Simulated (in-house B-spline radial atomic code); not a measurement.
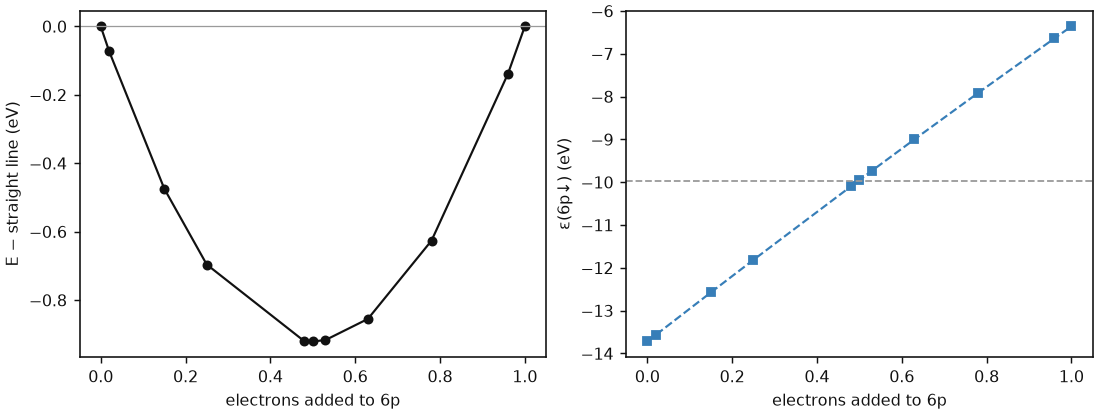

All numbers are computed, not measured: scalar-relativistic (spin-free one-electron X2C) AM05, spin-polarised, spherical fractional occupations, Fermi nucleus, basis-set limit (an in-house B-spline radial code). The occupation of the 6p shell is varied from At⁺ ([Xe] 4f14 5d10 6s2 6p4 (high spin)) to At ([Xe] 4f14 5d10 6s2 6p5 (high spin)), with spherical fractional occupations. The plot shows the total energy less the straight line between the end points, and the eigenvalue of 6p↓ (the dashed line is minus the energy to take the whole electron out).

Q: What does the shape say about the method?

A: The curve is convex (below the straight line), with the largest deviation among the points computed, −0.92 eV, at 0.5. The end points differ by 9.98 eV, the energy to take the electron out. The eigenvalue, which is the slope of the energy (Janak's theorem), moves from −13.7 eV at 0 to −6.36 eV at 1; for a straight line it would stay constant, and a parabola would sag by an eighth of this change, scaled to a whole electron, 0.92 eV. Convexity is the mark of the delocalisation error, which puts fractional charges too low; for p, d and f shells the spherical spreading of the fraction adds to it.

Timing: 11 timed runs behind this took 0.24 to 0.37 s of wall time each (median 0.26 s), on one thread (processor not recorded).
